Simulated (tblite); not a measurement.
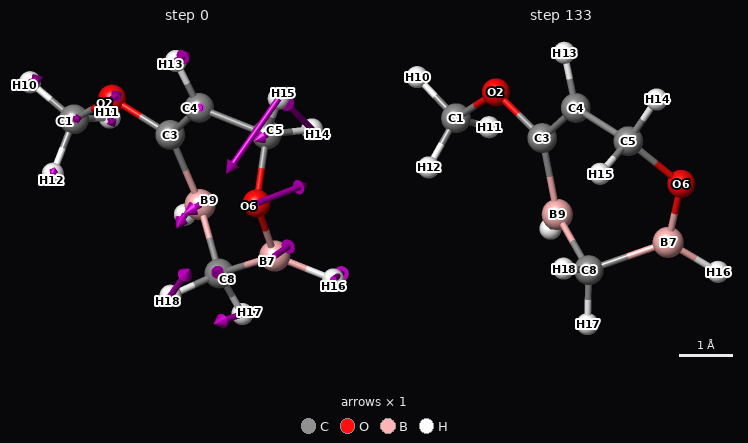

The structure of C₅H₁₀B₂O₂ before (left) and after (right) a relaxation, at one scale. The purple arrows give the displacements, at their true length.

The picture is a ball-and-stick view, seen from a free direction.

The calculation used GFN2-xTB geometry optimisation, gas phase (tblite). 

Summarise the run.

Answer. Over 133 geometry steps the energy falls by 141.8 kJ/mol. The atom that moves furthest after the best rigid fit is an H atom (1.74 Å). By element the largest moves are H 1.74 Å, O 1.43 Å, B 0.79 Å, C 0.30 Å. Among the contacts that change: B–O 1.467 → 1.323 Å, B–C 1.595 → 1.557 Å, C–O 1.440 → 1.404 Å, C–H 1.112 → 1.086 Å. Bond angles that change, for instance: C–O–B 108.9° → 124.2°, O–C–H 114.9° → 105.9°, B–C–B 111.3° → 102.9°. Among other motions, torsion angles change about C–O by about 150°, C–C by about 105°, B–O by about 85°.

Run time: the GFN2-xTB geometry optimisation behind this (19 atoms in its input) needed 1.6 s of wall time on one thread of Arm Neoverse N1, with a peak memory of 0.18 GiB. The host was shared with other jobs.
